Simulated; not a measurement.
## AlH$_{4}$F: geometry relaxation

The run: geometry relaxation of AlH$_{4}$F. Method and program: RKS r2SCAN-D4/def2-SVP.

It belongs to a series of runs on one base structure; here: end point B relaxed. Figures and captions count atoms from 1; the log counts them from 0 in places.

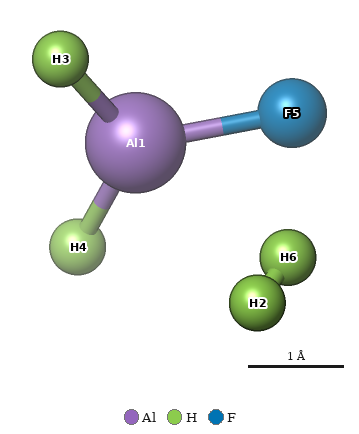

The structure as given in the input (ball-and-stick view, seen at a tilt; atoms are numbered from 1 in the order of the input). Sticks mark near contacts. Bond lengths as drawn: Al–F 1.68 Å, Al–H 1.58 Å and H–H 0.72 Å.

The input
```yaml
crystal:
  periodic: [false, false, false]
  atoms:
    - { symbol: Al, position_ang: [0.020059, -0.48078, -0.406033] }
    - { symbol: H, position_ang: [0.010808, -0.030382, 2.31355] }
    - { symbol: H, position_ang: [1.415871, 0.16568, -0.751384] }
    - { symbol: H, position_ang: [-1.399209, 0.120177, -0.736895] }
    - { symbol: F, position_ang: [0.050008, -1.997329, 0.326339] }
    - { symbol: H, position_ang: [0.030263, -0.675866, 1.996424] }
basis:
  gaussian: { orbitals: def2-SVP }
hamiltonian:
  xc: r2scan
  dispersion: d4
relax:
  f_tol: 0.03
  max_steps: 50
output:
  orbitals: {}
```

Machine: 1 thread of Arm Neoverse V1, 24 GiB of memory available, shared host.

Launched with:
```bash
dft run input.yaml --threads 1 --pin off --max-ram 2048MiB --backend cpu --events-out ev --progress --plain --runs-dir out
```

What the program printed
```
The last accepted step is kept in [file] (removed where the run ends without a failure and the disk answers)
Engine: dft, aarch64-unknown-linux-gnu
Functional definition: r2SCAN
  parameter k0 = 0.174
  parameter k1 = 0.065
  parameter a1 = 4.9479
  exchange = r2scan_x(k0 = k0, k1 = k1, a1 = a1)
  correlation = r2scan_c
573 factors; their error is unknown
mean field evaluation 1: about -9371.1930 eV, gradient 3.5e1 eV
mean field evaluation 2: about -9364.8842 eV, gradient 7.3e1 eV
mean field evaluation 4: about -9373.3238 eV, gradient 8.3e-1 eV
mean field evaluation 8: about -9373.2992 eV, gradient 6.4e-2 eV
mean field -9373.29917471 eV, -344.4623912204 hartree, gradient 2.7e-5 eV, S^2 0.000000; 0 other end points of the search recorded, 0 dependent functions left out
the calculation of the forces begins
reference -9373.29918588 eV, -344.4623916307 hartree; 13, 13 occupied and 39, 39 virtual orbitals, 573 factors
relax step   1: F+E_penalty+E_count = -9373.31250617 eV  Δ(F+E_penalty+E_count) = +0.000e0 eV  max|allowed force component| = 1.600e0 eV/Å  Δτ_max = 0.0000 Å  (22 SCF iters, accepted)
these checks for a lower state are left out or cut short: starts, cluster_reference, orbital_swaps, neighbouring_geometries, increment
573 factors; their error is unknown
mean field evaluation 16: about -9373.3807 eV, gradient 2.5e-1 eV
mean field -9373.35312454 eV, -344.4643738398 hartree, gradient 2.0e-5 eV, S^2 0.000000; 0 other end points of the search recorded, 0 dependent functions left out
the calculation of the forces begins
reference -9373.35313559 eV, -344.4643742462 hartree; 13, 13 occupied and 39, 39 virtual orbitals, 573 factors
relax step   2: F+E_penalty+E_count = -9373.36652991 eV  Δ(F+E_penalty+E_count) = -5.402e-2 eV  max|allowed force component| = 7.928e-1 eV/Å  Δτ_max = 0.1949 Å  (30 SCF iters, accepted)
these checks for a lower state are left out or cut short: starts, cluster_reference, orbital_swaps, neighbouring_geometries, increment
573 factors; their error is unknown
mean field -9373.38347114 eV, -344.4654890569 hartree, gradient 1.9e-5 eV, S^2 0.000000; 0 other end points of the search recorded, 0 dependent functions left out
the calculation of the forces begins
reference -9373.38348211 eV, -344.4654894602 hartree; 13, 13 occupied and 39, 39 virtual orbitals, 573 factors
relax step   3: F+E_penalty+E_count = -9373.39702409 eV  Δ(F+E_penalty+E_count) = -3.049e-2 eV  max|allowed force component| = 6.970e-1 eV/Å  Δτ_max = 0.1928 Å  (24 SCF iters, accepted)
these checks for a lower state are left out or cut short: starts, cluster_reference, orbital_swaps, neighbouring_geometries, increment
573 factors; their error is unknown
mean field evaluation 32: about -9373.3902 eV, gradient 1.3e-1 eV
mean field -9373.39031112 eV, -344.4657404217 hartree, gradient 1.6e-5 eV, S^2 0.000000; 0 other end points of the search recorded, 0 dependent functions left out
the calculation of the forces begins
reference -9373.39032211 eV, -344.4657408255 hartree; 13, 13 occupied and 39, 39 virtual orbitals, 573 factors
relax step   4: F+E_penalty+E_count = -9373.40378051 eV  Δ(F+E_penalty+E_count) = -6.756e-3 eV  max|allowed force component| = 3.499e-1 eV/Å  Δτ_max = 0.1960 Å  (25 SCF iters, accepted)
these checks for a lower state are left out or cut short: starts, cluster_reference, orbital_swaps, neighbouring_geometries, increment
573 factors; their error is unknown
mean field -9373.40562279 eV, -344.4663031150 hartree, gradient 1.9e-5 eV, S^2 0.000000; 0 other end points of the search recorded, 0 dependent functions left out
the calculation of the forces begins
reference -9373.40563383 eV, -344.4663035208 hartree; 13, 13 occupied and 39, 39 virtual orbitals, 573 factors
relax step   5: F+E_penalty+E_count = -9373.41915629 eV  Δ(F+E_penalty+E_count) = -1.538e-2 eV  max|allowed force component| = 5.502e-1 eV/Å  Δτ_max = 0.0739 Å  (25 SCF iters, accepted)
these checks for a lower state are left out or cut short: starts, cluster_reference, orbital_swaps, neighbouring_geometries, increment
573 factors; their error is unknown
mean field -9373.41073226 eV, -344.4664908846 hartree, gradient 1.6e-5 eV, S^2 0.000000; 0 other end points of the search recorded, 0 dependent functions left out
the calculation of the forces begins
reference -9373.41074326 eV, -344.4664912888 hartree; 13, 13 occupied and 39, 39 virtual orbitals, 573 factors
relax step   6: F+E_penalty+E_count = -9373.42428857 eV  Δ(F+E_penalty+E_count) = -5.132e-3 eV  max|allowed force component| = 4.954e-1 eV/Å  Δτ_max = 0.0482 Å  (24 SCF iters, accepted)
these checks for a lower state are left out or cut short: starts, cluster_reference, orbital_swaps, neighbouring_geometries, increment
573 factors; their error is unknown
mean field -9373.41467823 eV, -344.4666358964 hartree, gradient 1.8e-5 eV, S^2 0.000000; 0 other end points of the search recorded, 0 dependent functions left out
the calculation of the forces begins
reference -9373.41468920 eV, -344.4666362996 hartree; 13, 13 occupied and 39, 39 virtual orbitals, 573 factors
relax step   7: F+E_penalty+E_count = -9373.42823371 eV  Δ(F+E_penalty+E_count) = -3.945e-3 eV  max|allowed force component| = 5.639e-2 eV/Å  Δτ_max = 0.0194 Å  (25 SCF iters, accepted)
these checks for a lower state are left out or cut short: starts, cluster_reference, orbital_swaps, neighbouring_geometries, increment
573 factors; their error is unknown
mean field evaluation 64: about -9373.4151 eV, gradient 1.6e-5 eV
mean field -9373.41506367 eV, -344.4666500610 hartree, gradient 1.6e-5 eV, S^2 0.000000; 0 other end points of the search recorded, 0 dependent functions left out
the calculation of the forces begins
reference -9373.41507466 eV, -344.4666504647 hartree; 13, 13 occupied and 39, 39 virtual orbitals, 573 factors
relax step   8: F+E_penalty+E_count = -9373.42862061 eV  Δ(F+E_penalty+E_count) = -3.869e-4 eV  max|allowed force component| = 2.276e-2 eV/Å  Δτ_max = 0.0284 Å  (25 SCF iters, accepted)
```

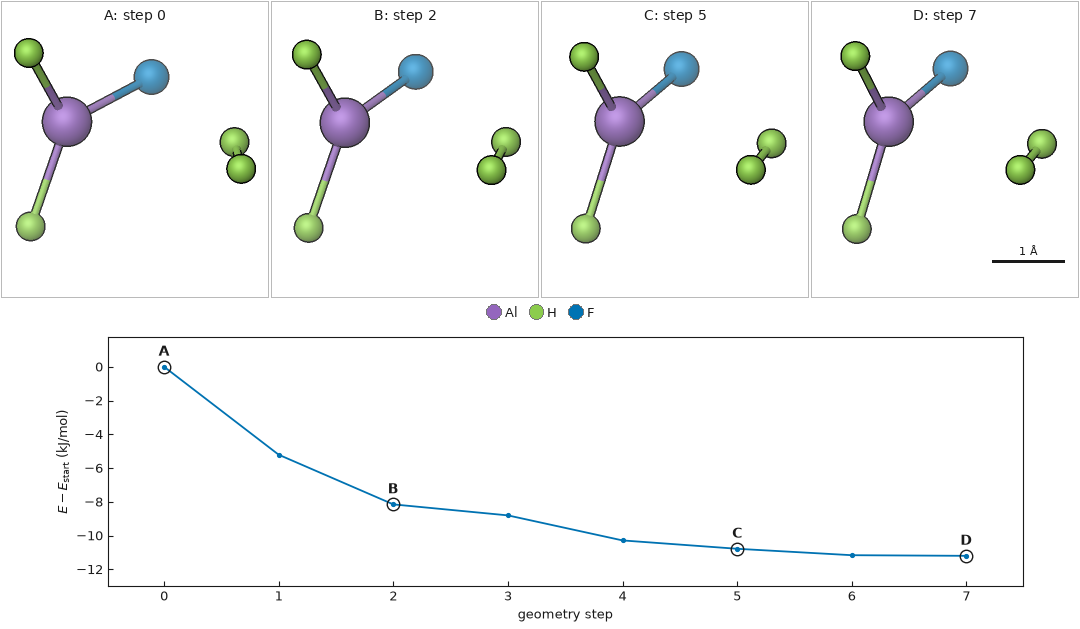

Frames of the relaxation (ball-and-stick view, seen at a tilt) above the curves, on which the letters mark them (the first geometry is step 0 here and step 1 in the log).

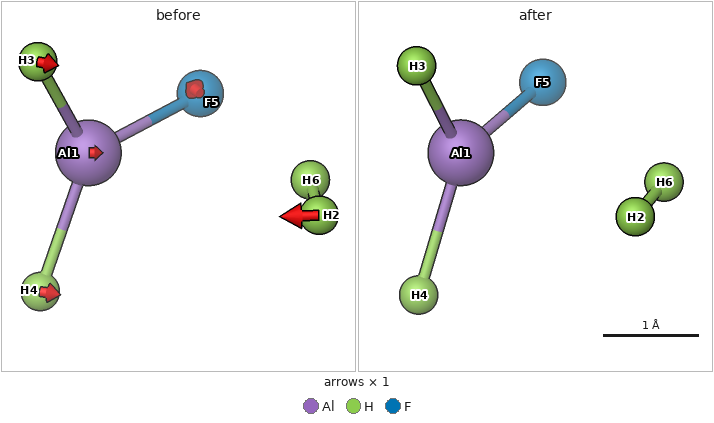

Before (left) and after (right) the relaxation, at one scale (ball-and-stick view, seen at a tilt). The red arrows give the displacements, at true length. H2 moves most after the best rigid fit: 0.43 Å. By element the largest moves are H 0.43 Å, F 0.28 Å, Al 0.16 Å. Distances before and after: H2–H6 0.719 → 0.763 Å, Al1–F5 1.684 → 1.676 Å, Al1–H3 1.577 → 1.581 Å. The energy falls by 11.2 kJ/mol in 7 geometry steps. Largest force component: 1.6 eV/Å at the start, 0.023 eV/Å at the end. (Atoms are counted from 1 in the order of the input.)

```
573 factors; their error is unknown
mean field -9373.41506367 eV, -344.4666500610 hartree, gradient 1.6e-5 eV, S^2 0.000000; 1 other end points of the search recorded, 0 dependent functions left out
the calculation of the forces begins
reference -9373.41507466 eV, -344.4666504647 hartree; 13, 13 occupied and 39, 39 virtual orbitals, 573 factors
Total energy: -9373.42863160 eV, -344.4671486730 hartree
Atom 0 at     0.020568    -0.533068    -0.251550 Å, force     0.000279    -0.022765    -0.013688 eV/Å
Atom 1 at     0.011697     0.137703     1.915924 Å, force     0.000302     0.006503     0.008227 eV/Å
Atom 2 at     1.413025     0.169921    -0.506762 Å, force    -0.012887     0.006943     0.003527 eV/Å
Atom 3 at    -1.397240     0.120556    -0.498235 Å, force     0.012510     0.007173     0.002968 eV/Å
Atom 4 at     0.050722    -2.170847     0.105371 Å, force    -0.000182     0.007467     0.005602 eV/Å
Atom 5 at     0.029027    -0.622764     1.977254 Å, force    -0.000022    -0.005322    -0.006637 eV/Å
Dipole moment:    -0.004677     0.284280     0.185787 e Å
```

Trajectory as extended XYZ (Å, eV, eV/Å), 8 frames, from step=1 to step=8
```
6
Properties=species:S:1:pos:R:3:forces:R:3 step=1 energy=-9373.31251
Al    0.0201   -0.4808   -0.4060    0.0077  -0.2106   0.2147
H     0.0108   -0.0304    2.3136   -0.0444   1.5999   0.6816
H     1.4159    0.1657   -0.7514    0.0174   0.0149  -0.0070
H    -1.3992    0.1202   -0.7369   -0.0204   0.0126  -0.0076
F     0.0500   -1.9973    0.3263   -0.0027   0.0501  -0.2908
H     0.0303   -0.6759    1.9964    0.0425  -1.4670  -0.5909
6
Properties=species:S:1:pos:R:3:forces:R:3 step=2 energy=-9373.36653
Al    0.0206   -0.4831   -0.3385    0.0145  -0.7928  -0.0517
H     0.0116    0.0834    2.2591    0.0086  -0.3825  -0.2245
H     1.4132    0.1605   -0.7103    0.0100   0.0670   0.1428
H    -1.3965    0.1133   -0.6964   -0.0116   0.0647   0.1417
F     0.0516   -2.1067    0.1650   -0.0138   0.6599  -0.1121
H     0.0272   -0.6659    2.0630   -0.0077   0.3837   0.1038
6
Properties=species:S:1:pos:R:3:forces:R:3 step=3 energy=-9373.39702
Al    0.0206   -0.4871   -0.2926    0.0095  -0.5398   0.0809
H     0.0106    0.0891    2.0664    0.0161  -0.6245  -0.0837
H     1.4149    0.1732   -0.6305   -0.0056   0.0428   0.0789
H    -1.3984    0.1257   -0.6170    0.0041   0.0419   0.0768
F     0.0512   -2.1067    0.2011   -0.0078   0.3826  -0.1509
H     0.0290   -0.6927    2.0146   -0.0163   0.6970  -0.0018
6
Properties=species:S:1:pos:R:3:forces:R:3 step=4 energy=-9373.40378
Al    0.0210   -0.5121   -0.1812    0.0000  -0.2062  -0.3499
H     0.0092    0.1282    1.8744    0.0097  -0.3184   0.0127
H     1.4152    0.1717   -0.4911   -0.0469   0.0151   0.0517
H    -1.3984    0.1239   -0.4787    0.0474   0.0154   0.0482
F     0.0515   -2.1640    0.1593   -0.0037   0.1898   0.0136
H     0.0292   -0.6461    1.8593   -0.0065   0.3043   0.2236
6
Properties=species:S:1:pos:R:3:forces:R:3 step=5 energy=-9373.41916
Al    0.0207   -0.5184   -0.2339   -0.0091   0.4554  -0.2372
H     0.0101    0.1159    1.9397    0.0045  -0.1261  -0.0165
H     1.4125    0.1674   -0.5331   -0.0050   0.0322   0.0350
H    -1.3960    0.1194   -0.5220    0.0036   0.0313   0.0333
F     0.0507   -2.1310    0.1583    0.0096  -0.5502   0.1202
H     0.0298   -0.6518    1.9330   -0.0037   0.1573   0.0652
6
Properties=species:S:1:pos:R:3:forces:R:3 step=6 energy=-9373.42429
Al    0.0209   -0.5419   -0.2414   -0.0098   0.4954  -0.1879
H     0.0107    0.1296    1.9216    0.0002   0.0234  -0.0008
H     1.4036    0.1786   -0.5198   -0.0188  -0.0475   0.0386
H    -1.3879    0.1298   -0.5107    0.0200  -0.0459   0.0375
F     0.0504   -2.1632    0.1225    0.0083  -0.4101   0.0975
H     0.0301   -0.6314    1.9698    0.0001  -0.0153   0.0151
6
Properties=species:S:1:pos:R:3:forces:R:3 step=7 energy=-9373.42823
Al    0.0206   -0.5309   -0.2574    0.0007  -0.0420   0.0279
H     0.0112    0.1267    1.9311    0.0011  -0.0128  -0.0010
H     1.4089    0.1770   -0.5219   -0.0032  -0.0144   0.0053
H    -1.3932    0.1282   -0.5129    0.0035  -0.0145   0.0046
F     0.0507   -2.1635    0.1328   -0.0011   0.0564  -0.0343
H     0.0297   -0.6360    1.9704   -0.0009   0.0274  -0.0026
6
Properties=species:S:1:pos:R:3:forces:R:3 step=8 energy=-9373.42862
Al    0.0206   -0.5331   -0.2515    0.0003  -0.0228  -0.0137
H     0.0117    0.1377    1.9159    0.0003   0.0065   0.0082
H     1.4130    0.1699   -0.5068   -0.0129   0.0069   0.0035
H    -1.3972    0.1206   -0.4982    0.0125   0.0072   0.0030
F     0.0507   -2.1708    0.1054   -0.0002   0.0075   0.0056
H     0.0290   -0.6228    1.9773    0.0000  -0.0053  -0.0066
```

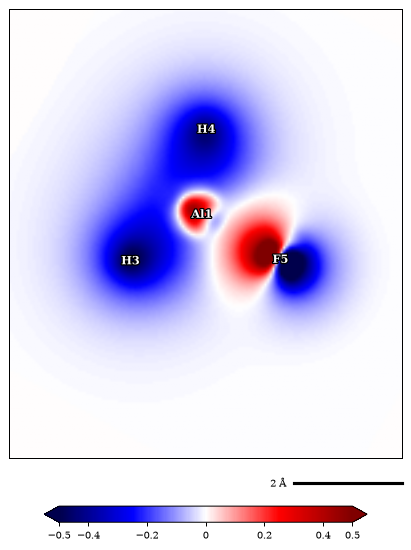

The HOMO−1 on the plane of atoms H3, Al1 and F5 (values in Å⁻³ᐟ²; the overall sign is arbitrary). It lies mainly on Al1 (30 %), F5 (30 %), H3 (20 %) and H4 (20 %). Its energy is −9.09 eV.

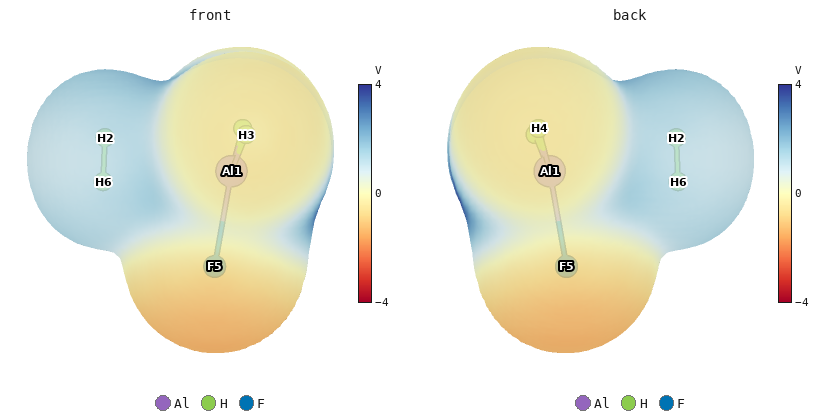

The molecular electrostatic potential painted on the density surface at 0.002 e/bohr³, seen at a tilt and from behind; red is negative and blue positive.

Key numbers

- outcome: converged
- total energy: −9373.4286 eV
- mean-field energy: −9373.4151 eV
- largest force (length of the vector) at the end: 0.027 eV/Å
- wall time: 17 s
- peak memory: 0.12 GiB
